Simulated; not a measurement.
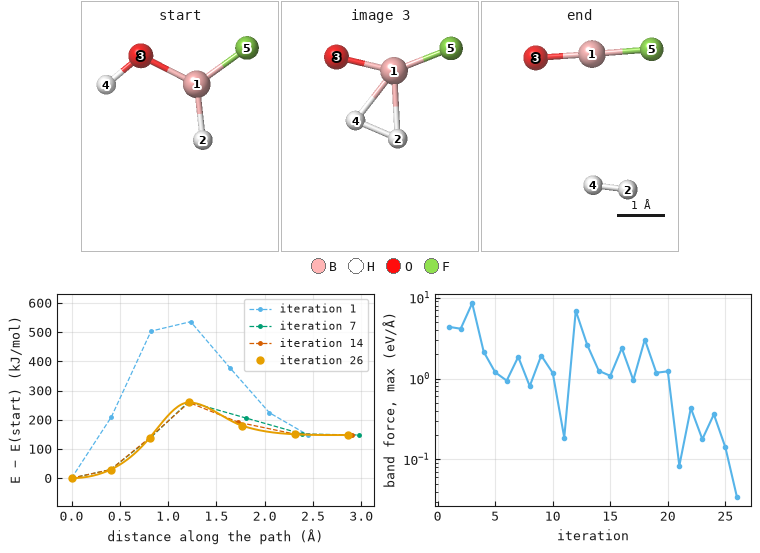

NEB run on BH2OF. Images are numbered from 0 (start) to 6 (end). The plot follows the band through its iterations. The picture is a ball-and-stick view, seen face on.

Level of theory: RKS PBE0-D4/def2-SVP. Run with 5 movable images; climbing image.

How did the profile develop, and is the result final?

Answer. The run is converged, with reservations. The band converged in 26 iterations. The largest component of the band force went from 4.4 to 0.035 eV/Å. The climbing image converged on the top of the path. Its curvatures weren't checked. The largest force component is 0.28 eV/Å at the start and 0.48 eV/Å at the end; unless such forces sit on atoms held in place, that end is no minimum, and the barrier measured from it can be far off. The first iteration put the highest image at 535.8 kJ/mol. Forward barrier 259.2 kJ/mol, backward barrier 111.4 kJ/mol, with image 3 at the top; the reaction energy is +147.7 kJ/mol.

The run took 76 s on 2 threads of Arm Neoverse V1 (shared host).
